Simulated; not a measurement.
# Formation energy of V_N in GaN

An N vacancy (V_N) in GaN (F4̄3m), in a supercell of 64 atoms, by r²SCAN. Zero on the horizontal axis is the valence edge.

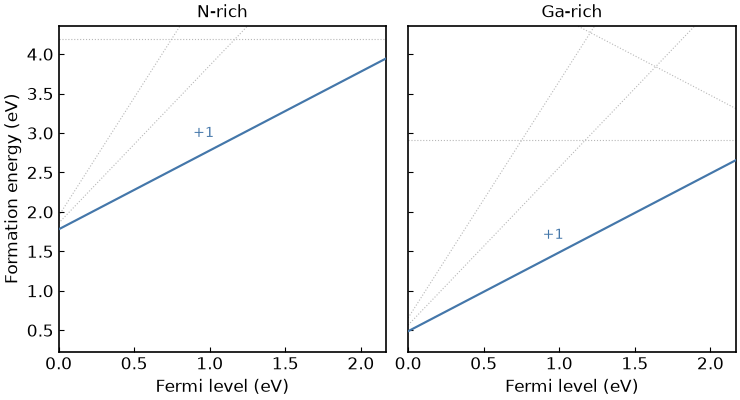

Of the charge states that were run, from +3 to −1, +1 is the lowest for every Fermi level in the gap, so no transition level lies there. Going from N-rich to Ga-rich conditions lowers all formation energies by 1.29 eV and leaves the transition levels where they are. Dotted lines continue the other charge states. Each limit is set by that element alone; where another compound of these elements is stable, the true range is narrower. Charge states from +3 to −1 were run. Charged states carry corrections for the periodic images and the potential's zero, of up to 1.18 eV. The gap is 2.17 eV in r²SCAN, as a rule still less than the measured one.

Values given without a source come from calculations.

Measured cost of this study's runs, whether or not they are used above, all on 8 threads of Arm Neoverse V2, shared host:

| run | level | formula | atoms | charge | k-mesh | cutoff | runs | wall time |
| --- | --- | --- | --- | --- | --- | --- | --- | --- |
| relaxation of atoms | r2SCAN | Ga32N31 | 63 | -1 | 1×1×1 | 500 eV | 1 | 92 s |
| relaxation of atoms | r2SCAN, spin-polarised | Ga32N31 | 63 | 0 | 1×1×1 | 500 eV | 1 | 7.1 min |
| relaxation of atoms | r2SCAN | Ga32N31 | 63 | +1 | 1×1×1 | 500 eV | 1 | 74 s |
| relaxation of atoms | r2SCAN, spin-polarised | Ga32N31 | 63 | +2 | 1×1×1 | 500 eV | 1 | 3.9 min |
| relaxation of atoms | r2SCAN | Ga32N31 | 63 | +3 | 1×1×1 | 500 eV | 1 | 97 s |
| relaxation of atoms and bands | r2SCAN | GaN | 8 | 0 | 2×2×2 | 500 eV | 1 | 8.3 s |
| SCF, from a saved state | r2SCAN | Ga32N31 | 63 | -1 | 2×2×2 | 500 eV | 1 | 70 s |
| SCF, from a saved state | r2SCAN, spin-polarised | Ga32N31 | 63 | 0 | 2×2×2 | 500 eV | 4 | 2.6 to 2.9 min each |
| SCF and fields at the nuclei, from a saved state | r2SCAN, spin-polarised | Ga32N31 | 63 | 0 | 2×2×2 | 500 eV | 1 | 3 min |
| SCF, from a saved state | r2SCAN | Ga32N31 | 63 | +1 | 2×2×2 | 500 eV | 1 | 65 s |
| SCF and fields at the nuclei, from a saved state | r2SCAN, spin-polarised | Ga32N31 | 63 | +2 | 2×2×2 | 500 eV | 1 | 2.5 min |
| SCF, from a saved state | r2SCAN | Ga32N31 | 63 | +3 | 2×2×2 | 500 eV | 1 | 59 s |
| SCF and bands | r2SCAN | GaN | 8 | 0 | 4×4×4 | 500 eV | 1 | 4.2 s |
| place-levels (post-processing) | r2SCAN | Ga32N31 | 63 | 0 | – | – | 1 | 0.53 s |

Each time is that of one step. Some steps read the files of earlier runs, which need not all be listed here.
